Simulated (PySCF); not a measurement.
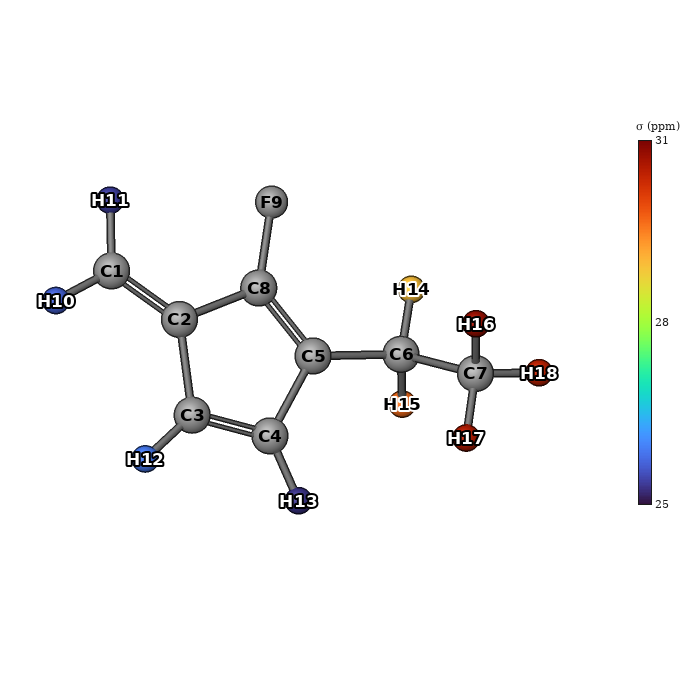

Atoms are coloured by their isotropic NMR shieldings (H only, the others grey). The geometry was computed by an optimisation with GFN2-xTB. No frequency run is at hand to confirm it as a minimum. Method: GIAO PBE0/pcSseg-1 NMR shielding, non-relativistic, gas phase (PySCF 2.14.0).

Question: Which H atom is the most shielded (lowest chemical shift)?

Answer: H16 (30.73 ppm).

Question: Which H atom is the least shielded (highest chemical shift)?

Answer: H13 (25.28 ppm).

Question: How wide is the range of H shifts?

Answer: 5.45 ppm.

Give the isotropic NMR shieldings of the H atoms atom by atom.

```
atom  σ (ppm)
 H10    25.69
 H11    25.39
 H12    25.90
 H13    25.28
 H14    28.95
 H15    29.64
 H16    30.73
 H17    30.54
 H18    30.44
```

The PBE0/pcSseg-1 NMR shielding run behind this (18 atoms in its input) took 41 s of wall time on one thread of Arm Neoverse V1, with a peak memory of 0.87 GiB. The host was shared with other jobs, which can slow a run.
